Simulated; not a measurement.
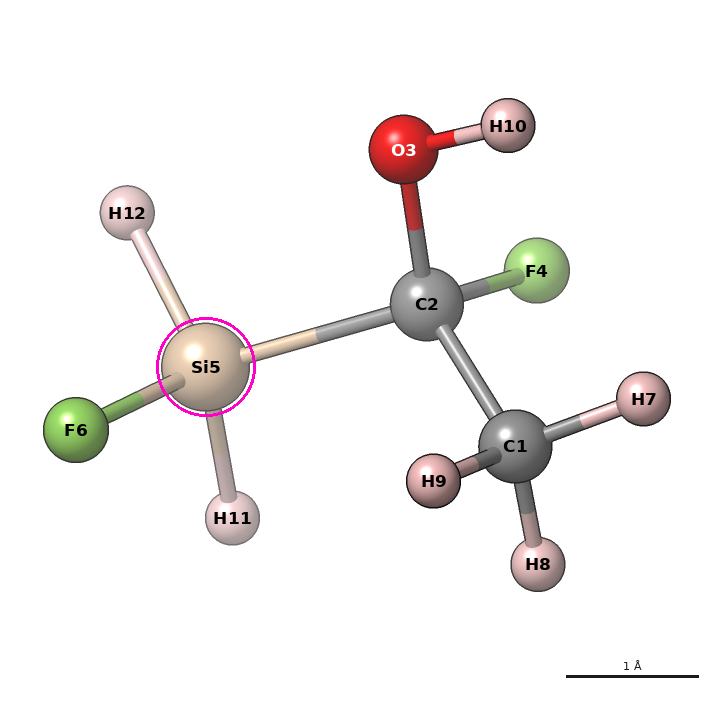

Orthographic view. Distant atoms are faded towards the background colour. Computed geometry: PBE0-D4/def2-TZVP optimisation. No frequency run is at hand to confirm it as a minimum.

Which atoms are bonded to the circled atom?

The circled atom is Si5; it is bonded to C2, F6, H11, H12.

Which two atoms are farthest apart in space?

H7 and H12, 4.92 Å.

Of Si5 and F6, which is nearer the viewer?

F6; the bond to Si5 points away from the viewer, so it looks shorter than its 1.60 Å.

What is the shortest path along bonds from the circled atom to H10?

Si5–C2–O3–H10, 3 bonds; through space the two are 3.55 Å apart.

Time and hardware: the PBE0-D4/def2-TZVP relaxation behind this (12 atoms in its input) took 33 s on 4 threads of Arm Neoverse V2. The host was shared with other jobs. The program was a development build.
